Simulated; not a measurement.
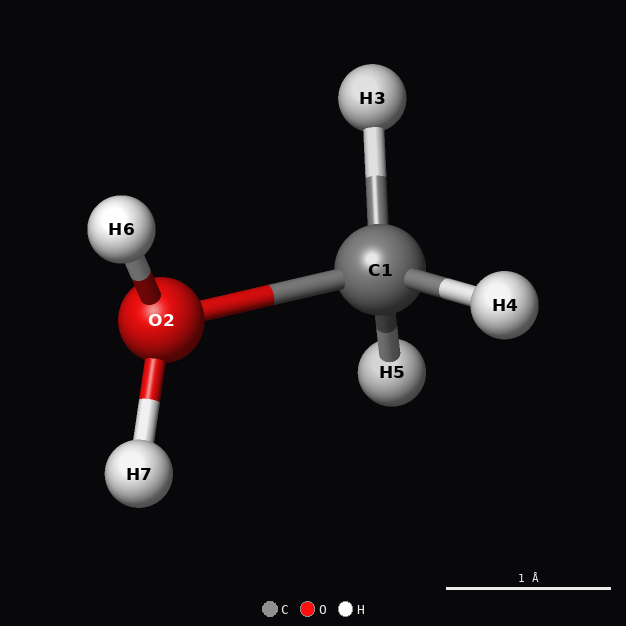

The atoms are numbered. The species has charge +1 and is a spin singlet. Computed geometry: PBE0-D4/def2-TZVP optimisation. No frequency run is at hand to confirm it as a minimum.

Which atoms are bonded, and how long are the bonds?

```csv
bond,length (Å)
C1–O2,1.498
C1–H3,1.086
C1–H4,1.087
C1–H5,1.086
O2–H6,0.974
O2–H7,0.974
```

The PBE0-D4/def2-TZVP run behind this (7 atoms in its input) took 5.5 s on 2 threads of Arm Neoverse V1. The host was shared with other jobs. The program was a development build.
